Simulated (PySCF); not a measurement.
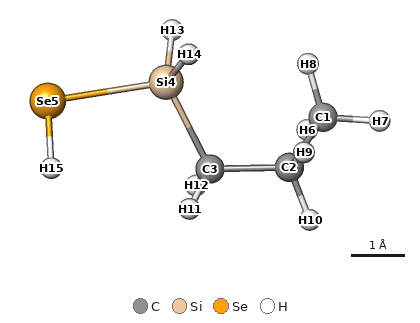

**Figure 1.** The structure (ball-and-stick view, seen at a tilt; atoms are numbered from 1 in the order of the input). Bond lengths as drawn: C–C 1.52 to 1.53 Å, C–H 1.09 Å, C–Si 1.90 Å, H–Se 1.43 Å, H–Si 1.46 Å and Se–Si 2.30 Å.

## NMR shielding calculation, with input and output: C3H10SeSi

- system: C3H10SeSi
- method: GIAO PBE0/pcSseg-1 NMR shielding, non-relativistic, gas phase (PySCF 2.14.0)

The geometry comes from this level: GFN2-xTB. Figures and captions count atoms from 1; the log counts them from 0 in places.

## The input
```
{"job": {"xc": "PBE0", "basis": "pcSseg-1", "kind": "nmr", "pop": false}, "charge": 0, "multiplicity": 1}
C     -1.962856     0.328760     0.233253
C     -1.025172    -0.187647    -0.847916
C      0.307761    -0.670684    -0.284804
Si     1.324372     0.689964     0.569268
Se     3.414652    -0.157558     1.011007
H     -2.114325    -0.428097     0.999699
H     -2.930859     0.582650    -0.192458
H     -1.552976     1.218154     0.705732
H     -0.846950     0.603025    -1.579704
H     -1.509695    -1.016175    -1.371872
H      0.897780    -1.101839    -1.098321
H      0.123020    -1.481127     0.424294
H      0.844795     1.068470     1.895246
H      1.489195     1.859613    -0.296129
H      3.536844    -0.930636    -0.189206
```

The first line tells a small driver script what to run in PySCF; the rest is the geometry in Å.

Launched with:
```bash
OMP_NUM_THREADS=1 python <driver script> task.json out
```

## The program's output
```
coarse grid: 54008 points
cycle   1  E = -2810.5262226054  dE = -7.985e-01  |g| = 7.327e-01  |ddm| = 3.397e+00
cycle   2  E = -2810.5253198399  dE =  9.028e-04  |g| = 5.084e-01  |ddm| = 7.166e-01
cycle   3  E = -2810.5679353347  dE = -4.262e-02  |g| = 1.395e-01  |ddm| = 4.726e-01
cycle   4  E = -2810.5728577850  dE = -4.922e-03  |g| = 2.594e-02  |ddm| = 1.448e-01
cycle   5  E = -2810.5730042362  dE = -1.465e-04  |g| = 6.357e-03  |ddm| = 3.115e-02
cycle   6  E = -2810.5730149639  dE = -1.073e-05  |g| = 1.158e-03  |ddm| = 7.247e-03
cycle   7  E = -2810.5730151942  dE = -2.303e-07  |g| = 3.155e-04  |ddm| = 1.252e-03
final grid: 112344 points
cycle   8  E = -2810.5729959794  dE = -4.475e-08  |g| = 3.438e-04  |ddm| = 1.494e-03
cycle   9  E = -2810.5729959750  dE =  4.370e-09  |g| = 3.852e-04  |ddm| = 6.175e-04
cycle  10  E = -2810.5729960039  dE = -2.888e-08  |g| = 2.734e-05  |ddm| = 3.013e-04
cycle  11  E = -2810.5729960041  dE = -2.324e-10  |g| = 5.421e-06  |ddm| = 3.710e-05
```

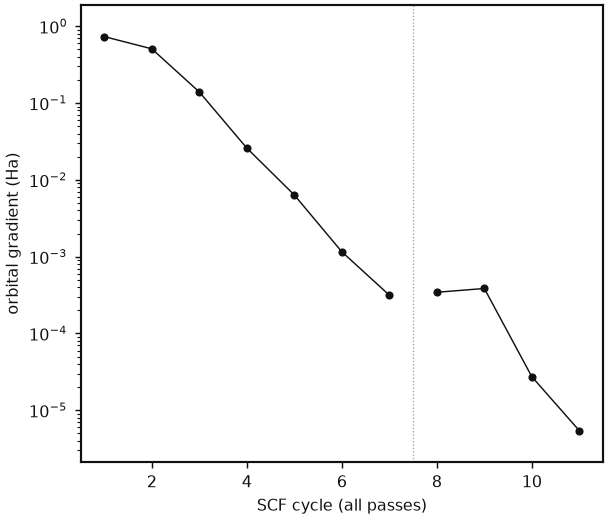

**Figure 2.** Convergence of the self-consistent field: orbital gradient against the SCF cycle. The dotted line marks the change from a coarse to the final integration grid. The first 7 cycles use a coarse grid, the final grid takes over at cycle 8, and the field converges after 11 cycles in all.

```
converged SCF energy = -2810.5729960041

GIAO shielding tensors (ppm)
atom      isotropic    diamagn.    paramagn.     s11        s22        s33       span
  0 C      168.416     248.459     -80.043    156.860    164.261    184.127     27.267
  1 C      163.913     246.937     -83.024    157.560    162.798    171.381     13.821
  2 C      162.203     253.540     -91.337    143.625    152.843    190.141     46.516
  3 Si     379.351     878.818    -499.468    331.163    386.298    420.591     89.428
  4 Se    2257.316    3000.793    -743.478   1992.839   2156.170   2622.938    630.100
  5 H       30.876      30.486       0.390     27.022     29.109     36.498      9.476
  6 H       30.414      28.648       1.767     25.799     27.378     38.066     12.267
  7 H       30.805      30.934      -0.129     26.061     30.875     35.478      9.417
  8 H       30.242      31.461      -1.219     25.762     29.276     35.687      9.925
  9 H       29.882      30.483      -0.601     24.131     28.602     36.913     12.782
 10 H       30.513      32.530      -2.017     24.494     31.244     35.800     11.305
 11 H       30.447      32.461      -2.014     25.899     30.901     34.540      8.640
 12 H       26.780      28.868      -2.088     22.244     26.290     31.806      9.562
 13 H       26.726      28.970      -2.245     21.574     26.326     32.277     10.704
 14 H       32.146      30.987       1.160     21.739     27.348     47.352     25.614
```

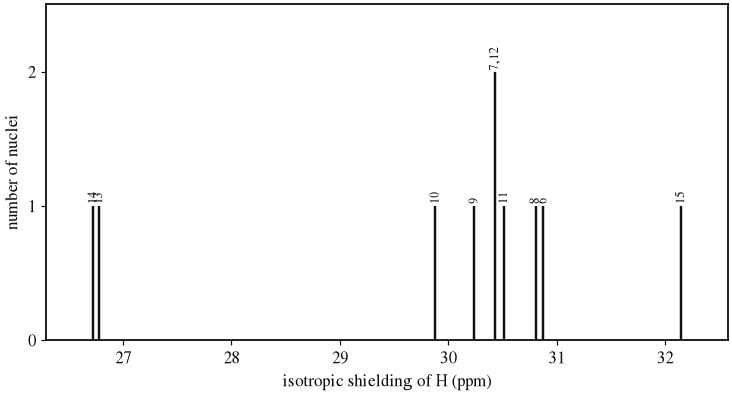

**Figure 3.** Isotropic shieldings of the hydrogen nuclei in this fixed geometry, labelled by atom number; shielding grows to the right, so chemical shift grows to the left. The least shielded is H14 (26.7 ppm), the most shielded H15 (32.1 ppm).

## Key numbers

- outcome: converged
- total energy: −2810.572996 hartree
- HOMO: −6.73 eV
- LUMO: 0.27 eV
- dipole moment: 2.26 D
- isotropic shielding, C: 162.2 to 168.4 ppm
- isotropic shielding, Si: 379.4 ppm
- isotropic shielding, Se: 2257.3 ppm
- isotropic shielding, H: 26.7 to 32.1 ppm
- hardware: 1 CPU thread, shared host
- wall time: 18 s
- peak memory: 0.83 GiB

## Notes

Spin–orbit coupling is left out, which matters for the heavy atoms.

Hardware: one thread of Arm Neoverse V1. The machine was shared with other jobs.
